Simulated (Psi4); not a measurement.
# Single-point calculation, with input and output: SiClOF₂

System: SiClOF₂, multiplicity 2, SMILES [O][Si](F)(F)Cl.
Method: wB97X-D/def2-SVPD, UKS (Psi4 1.11).

The geometry comes from this level: PBE0-D4/def2-TZVP.

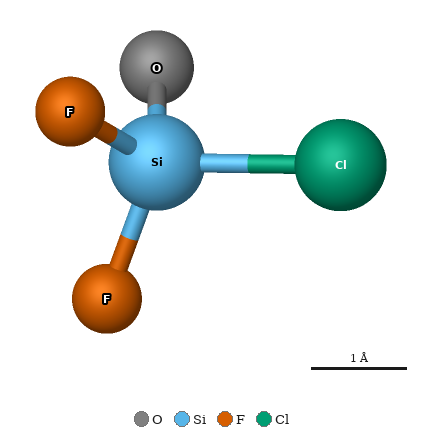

The input geometry (ball-and-stick view, seen at a tilt). Bond lengths as drawn: Cl–Si 2.01 Å, F–Si 1.57 Å and O–Si 1.64 Å.

### Results in brief

- outcome: converged
- total energy: −1024.213559 hartree
- dispersion energy: −0.000886 hartree
- basis functions: 120
- ⟨S²⟩: 0.754
- dipole moment: 0.68 D
- hardware: 1 thread of AMD EPYC (Zen 5), 16 GiB of memory available, shared host
- wall time: 11 s
- peak memory: 0.7 GiB

### Input (run.py)
```python
import psi4

psi4.set_memory(1600000000)
psi4.set_num_threads(1)
psi4.core.set_output_file('run.log', False)

molecule = psi4.geometry("""
0 2
O     -0.173100     0.048700     1.622400
Si     0.071000    -0.092200     0.005600
F     -0.374600    -1.493300    -0.542700
F      1.581700     0.074400    -0.383900
Cl    -1.055100     1.388700    -0.742800
symmetry c1
""")

psi4.set_options({
    'basis': 'def2-SVPD',
    'reference': 'uks',
    'scf_type': 'df',
})

energy_value = psi4.energy('wb97x-d', molecule=molecule)
print(f'total energy {energy_value:.8f} hartree = {energy_value * 27.211386:.5f} eV')
```

Command:
```bash
python run.py
```

### Log
```
=> Loading Basis Set <=

    Name: DEF2-SVPD
    Role: ORBITAL
    Keyword: BASIS

   => WB97X-D: Empirical Dispersion <=

    Chai and Head-Gordon Dispersion Correction

        s6 =       1.000000

         ---------------------------------------------------------
                                   SCF
                              UKS Reference
                        1 Threads,   1525 MiB Core
         ---------------------------------------------------------

  ==> Geometry <==

    Molecular point group: c1
    Full point group: C1

    Geometry (in Angstrom), charge = 0, multiplicity = 2:

       Center              X                  Y                   Z               Mass
    ------------   -----------------  -----------------  -----------------  -----------------
         O           -0.047006814124    -0.120654494153     1.771812838920    15.994914619570
         SI           0.197093185876    -0.261554494153     0.155012838920    27.976926534650
         F           -0.248506814124    -1.662654494153    -0.393287161080    18.998403162730
         F            1.707793185876    -0.094954494153    -0.234487161080    18.998403162730
         CL          -0.929006814124     1.219345505847    -0.593387161080    34.968852682000

  Running in c1 symmetry.

  Rotational constants: A =      0.13944  B =      0.08390  C =      0.08347 [cm^-1]
  Rotational constants: A =   4180.15864  B =   2515.11480  C =   2502.41948 [MHz]
  Nuclear repulsion =  309.297036644550076

  Charge       = 0
  Multiplicity = 2
  Electrons    = 57
  Nalpha       = 29
  Nbeta        = 28

  ==> Algorithm <==

  SCF Algorithm Type is DF.
  DIIS enabled.
  MOM disabled.
  Fractional occupation disabled.
  Guess Type is SAD.
  Energy threshold   = 1.00e-06
  Density threshold  = 1.00e-06
  Integral threshold = 1.00e-12

  ==> Primary Basis <==

  Basis Set: DEF2-SVPD
    Blend: DEF2-SVPD
    Number of shells: 48
    Number of basis functions: 120
    Number of Cartesian functions: 130
    Spherical Harmonics?: true
    Max angular momentum: 2

  ==> DFT Potential <==

   => LibXC <=

    Version 7.1.2

   => Composite Functional: WB97X-D <=

    wB97X-D Hyb-GGA Exchange-Correlation Functional

    Deriv               =              1
    GGA                 =           TRUE
    Meta                =          FALSE

    Exchange Hybrid     =           TRUE
    MP2 Hybrid          =          FALSE

   => Exchange-Correlation Functionals <=

    1.0000   wB97X-D range-separated functional

   => Exact (HF) Exchange <=

    0.7780            HF,LR [omega = 0.2000]
    0.2220               HF

   => LibXC Density Thresholds  <==

    XC_HYB_GGA_XC_WB97X_D:  1.00E-14

   => Molecular Quadrature <=

    Radial Scheme          =       TREUTLER
    Pruning Scheme         =           NONE
    Nuclear Scheme         =       TREUTLER

    Blocking Scheme        =         OCTREE
    BS radius alpha        =              1
    Pruning alpha          =              1
    Radial Points          =             75
    Spherical Points       =            302
    Total Points           =         108918
    Total Blocks           =            904
    Max Points             =            256
    Max Functions          =            117
    Weights Tolerance      =       1.00E-15

   => Loading Basis Set <=

    Name: (DEF2-SVPD AUX)
    Role: JKFIT
    Keyword: DF_BASIS_SCF

  ==> Integral Setup <==

  DFHelper Memory: AOs need 0.160 GiB; user supplied 0.801 GiB.
  SCF_SUBTYPE=INCORE selected. In-core MEM_DF algorithm will be used.
  Using in-core AOs.

  ==> MemDFJK: Density-Fitted J/K Matrices <==

    J tasked:                   Yes
    K tasked:                   Yes
    wK tasked:                  Yes
    Omega:                2.000E-01
    Memory [MiB]:               820
    Algorithm:                 Core
    Schwarz Cutoff:           1E-12
    Mask sparsity (%):       0.9167
    Fitting Condition:        1E-10

   => Auxiliary Basis Set <=

  Basis Set: (DEF2-SVPD AUX)
    Blend: DEF2-UNIVERSAL-JKFIT
    Number of shells: 151
    Number of basis functions: 487
    Number of Cartesian functions: 589
    Spherical Harmonics?: true
    Max angular momentum: 4

  Cached 100.0% of DFT collocation blocks in 0.316 [GiB].

  Minimum eigenvalue in the overlap matrix is 6.3948429766E-04.
  Reciprocal condition number of the overlap matrix is 8.4674216441E-05.
    Using symmetric orthogonalization.

  ==> Pre-Iterations <==

  SCF Guess: Superposition of Atomic Densities via on-the-fly atomic UHF (no occupation information).

   -------------------------
    Irrep   Nso     Nmo
   -------------------------
     A        120     120
   -------------------------
    Total     120     120
   -------------------------

  ==> Iterations <==

                           Total Energy        Delta E     RMS |[F,P]|

   @DF-UKS iter SAD: -1023.65386176427216   -1.02365e+03   0.00000e+00
   @DF-UKS iter   1: -1023.79947909674217   -1.45617e-01   7.49473e-03 ADIIS/DIIS
   @DF-UKS iter   2: -1023.08858947405679    7.10890e-01   1.30972e-02 ADIIS/DIIS
   @DF-UKS iter   3: -1024.18091512711544   -1.09233e+00   1.59457e-03 ADIIS/DIIS
   @DF-UKS iter   4: -1024.19544369365349   -1.45286e-02   1.30974e-03 ADIIS/DIIS
   @DF-UKS iter   5: -1024.20731089538003   -1.18672e-02   4.64872e-04 ADIIS/DIIS
   @DF-UKS iter   6: -1024.21277017796956   -5.45928e-03   1.01290e-04 ADIIS/DIIS
   @DF-UKS iter   7: -1024.21337199988716   -6.01822e-04   6.46708e-05 DIIS
   @DF-UKS iter   8: -1024.21347304919141   -1.01049e-04   3.96279e-05 DIIS
   @DF-UKS iter   9: -1024.21352388236755   -5.08332e-05   1.63965e-05 DIIS
   @DF-UKS iter  10: -1024.21354177434341   -1.78920e-05   1.11298e-05 DIIS
   @DF-UKS iter  11: -1024.21355560813799   -1.38338e-05   5.09098e-06 DIIS
   @DF-UKS iter  12: -1024.21355892708652   -3.31895e-06   1.60292e-06 DIIS
   @DF-UKS iter  13: -1024.21355906097892   -1.33892e-07   9.04662e-07 DIIS
  Energy and wave function converged.

  ==> Post-Iterations <==

   Electrons on quadrature grid:
      Nalpha   =   29.0000050288 ; deviation = 5.029e-06
      Nbeta    =   28.0000038869 ; deviation = 3.887e-06
      Ntotal   =   57.0000089157 ; deviation = 8.916e-06

   @Spin Contamination Metric:   3.650824208E-03
   @S^2 Expected:                7.500000000E-01
   @S^2 Observed:                7.536508242E-01
   @S   Expected:                5.000000000E-01
   @S   Observed:                5.000000000E-01

    Orbital Energies [Eh]
    ---------------------

    Alpha Occupied:

       1A   -101.736365     2A    -66.437658     3A    -24.863477
       4A    -24.863431     5A    -19.367414     6A     -9.641515
       7A     -7.393416     8A     -7.387606     9A     -7.386476
      10A     -5.552265    11A     -3.901931    12A     -3.901685
      13A     -3.900474    14A     -1.341103    15A     -1.317882
      16A     -1.138777    17A     -0.981636    18A     -0.697802
      19A     -0.637162    20A     -0.621225    21A     -0.609154
      22A     -0.576725    23A     -0.573406    24A     -0.558188
      25A     -0.543109    26A     -0.520244    27A     -0.491795
      28A     -0.461926    29A     -0.460815

    Alpha Virtual:

      30A      0.049969    31A      0.102214    32A      0.116328
      33A      0.117857    34A      0.129052    35A      0.133557
      36A      0.137377    37A      0.152670    38A      0.174916
      39A      0.180971    40A      0.189771    41A      0.191802
      42A      0.204961    43A      0.232607    44A      0.249071
      45A      0.252076    46A      0.278793    47A      0.286410
      48A      0.293885    49A      0.304583    50A      0.319586
      51A      0.352490    52A      0.360303    53A      0.363030
      54A      0.374482    55A      0.381412    56A      0.394318
      57A      0.435644    58A      0.445535    59A      0.456286
      60A      0.460412    61A      0.549153    62A      0.580319
      63A      0.585728    64A      0.608640    65A      0.609286
      66A      0.628812    67A      0.646152    68A      0.661167
      69A      0.695527    70A      0.723787    71A      0.745507
      72A      0.760297    73A      0.762282    74A      0.775960
      75A      0.810205    76A      0.880159    77A      0.885204
      78A      0.914010    79A      0.941410    80A      0.966329
      81A      0.971229    82A      1.004216    83A      1.006141
      84A      1.039190    85A      1.039384    86A      1.064471
      87A      1.085239    88A      1.093962    89A      1.124635
      90A      1.261647    91A      1.279054    92A      1.279671
      93A      1.361219    94A      1.378866    95A      1.448226
      96A      1.523056    97A      1.581831    98A      1.634037
      99A      1.646003   100A      1.768366   101A      1.811330
     102A      1.853252   103A      1.865080   104A      2.096234
     105A      2.270200   106A      2.820028   107A      2.826203
     108A      2.865687   109A      2.919496   110A      3.170361
     111A      3.380765   112A      3.386766   113A      3.392892
     114A      3.394216   115A      3.420992   116A      3.424639
     117A      3.433366   118A      3.451939   119A      3.620346
     120A      3.723369

    Beta Occupied:

       1A   -101.735800     2A    -66.437854     3A    -24.863390
       4A    -24.863345     5A    -19.346910     6A     -9.640881
       7A     -7.392498     8A     -7.386109     9A     -7.386058
      10A     -5.552498    11A     -3.902141    12A     -3.901876
      13A     -3.900843    14A     -1.340701    15A     -1.317655
      16A     -1.068443    17A     -0.976082    18A     -0.694809
      19A     -0.636688    20A     -0.612920    21A     -0.603272
      22A     -0.572206    23A     -0.557432    24A     -0.554856
      25A     -0.508371    26A     -0.473464    27A     -0.465156
      28A     -0.451722

    Beta Virtual:

      29A     -0.155704    30A      0.051895    31A      0.106414
      32A      0.117547    33A      0.118809    34A      0.130706
      35A      0.134407    36A      0.140116    37A      0.160116
      38A      0.176524    39A      0.180868    40A      0.190233
      41A      0.196669    42A      0.210424    43A      0.237594
      44A      0.249183    45A      0.257080    46A      0.281168
      47A      0.288574    48A      0.293793    49A      0.304685
      50A      0.320573    51A      0.353835    52A      0.363093
      53A      0.364289    54A      0.377452    55A      0.382856
      56A      0.397857    57A      0.438812    58A      0.445582
      59A      0.457657    60A      0.460801    61A      0.551177
      62A      0.584744    63A      0.585305    64A      0.610314
      65A      0.613569    66A      0.634147    67A      0.648971
      68A      0.663204    69A      0.695990    70A      0.725607
      71A      0.745739    72A      0.763238    73A      0.763702
      74A      0.778602    75A      0.810473    76A      0.885275
      77A      0.886645    78A      0.915521    79A      0.942317
      80A      0.971469    81A      0.971777    82A      1.004919
      83A      1.008994    84A      1.040845    85A      1.041380
      86A      1.064799    87A      1.089942    88A      1.103037
      89A      1.125215    90A      1.271223    91A      1.280914
      92A      1.283996    93A      1.371040    94A      1.415175
      95A      1.476661    96A      1.526459    97A      1.582703
      98A      1.643014    99A      1.647687   100A      1.771791
     101A      1.821288   102A      1.853491   103A      1.865680
     104A      2.096614   105A      2.271112   106A      2.896666
     107A      2.907391   108A      2.938310   109A      2.947167
     110A      3.206703   111A      3.380889   112A      3.387404
     113A      3.393108   114A      3.394508   115A      3.421263
     116A      3.424818   117A      3.433548   118A      3.452221
     119A      3.622584   120A      3.723545

    Final Occupation by Irrep:
              A
    DOCC [    28 ]
    SOCC [     1 ]
    NA   [    29 ]
    NB   [    28 ]

  @DF-UKS Final Energy: -1024.21355906097892

   => Energetics <=

    Nuclear Repulsion Energy =            309.2970366445500758
    One-Electron Energy =               -2032.9768493457283967
    Two-Electron Energy =                 756.3011000702817910
    DFT Exchange-Correlation Energy =     -56.8339608223982253
    Empirical Dispersion Energy =          -0.0008856076840837
    VV10 Nonlocal Energy =                  0.0000000000000000
    Total Energy =                      -1024.2135590609789233

  UHF NO Occupations:
  HONO-2 :   27  A 1.9994575
  HONO-1 :   28  A 1.9993939
  HONO-0 :   29  A 1.0000000
  LUNO+0 :   30  A 0.0006061
  LUNO+1 :   31  A 0.0005425
  LUNO+2 :   32  A 0.0003965
  LUNO+3 :   33  A 0.0002715

Computation Completed

Properties will be evaluated at   0.000000,   0.000000,   0.000000 [a0]

Properties computed using the SCF density matrix

 Multipole Moments:

 ------------------------------------------------------------------------------------
     Multipole            Electronic (a.u.)      Nuclear  (a.u.)        Total (a.u.)
 ------------------------------------------------------------------------------------

 L = 1.  Multiply by 2.5417464519 to convert [e a0] to [Debye]
 Dipole X            :          0.4194106           -0.5221094           -0.1026988
 Dipole Y            :         -0.3867420            0.5355367            0.1487948
 Dipole Z            :         -1.3456357            1.1473129           -0.1983229
 Magnitude           :                                                    0.2683633

 ------------------------------------------------------------------------------------

	total time  =         10 seconds =       0.17 minutes
```

### Standard output
```
total energy -1024.21355906 hartree = -27870.27050 eV
```
